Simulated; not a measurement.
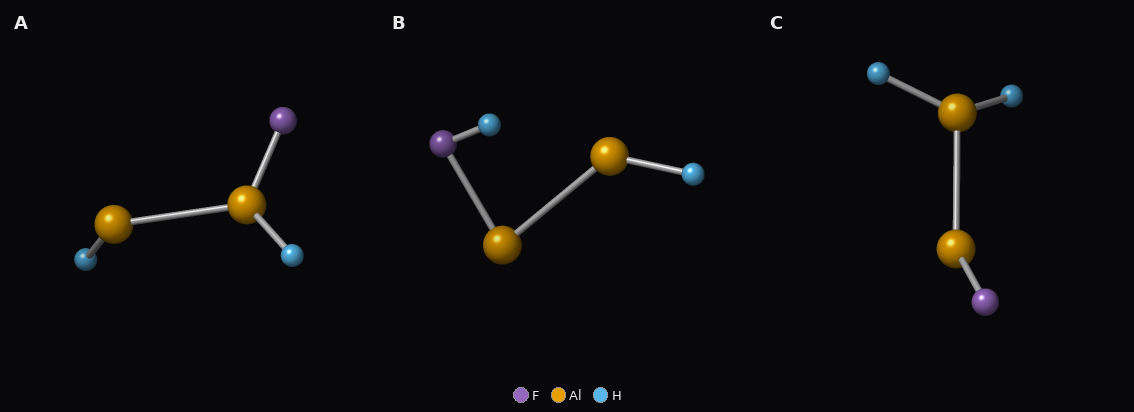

3 stationary structures of one formula. State: neutral, doublet. Geometries: PBE-D4/def2-SVP. Electronic energies: PBE-D4/def2-SVP, without zero-point energy. No frequency run is at hand to confirm each as a minimum.

### Which structure is the most stable?

C is lowest; A lies 2.4 kcal/mol above it (C1), B lies 55.3 kcal/mol above it.

Time and hardware: 3 timed runs behind this (inputs of 5 atoms) took 8.5 to 55 s of wall time each, on 2 threads of Arm Neoverse V2. The hosts were shared, and the program was a development build.
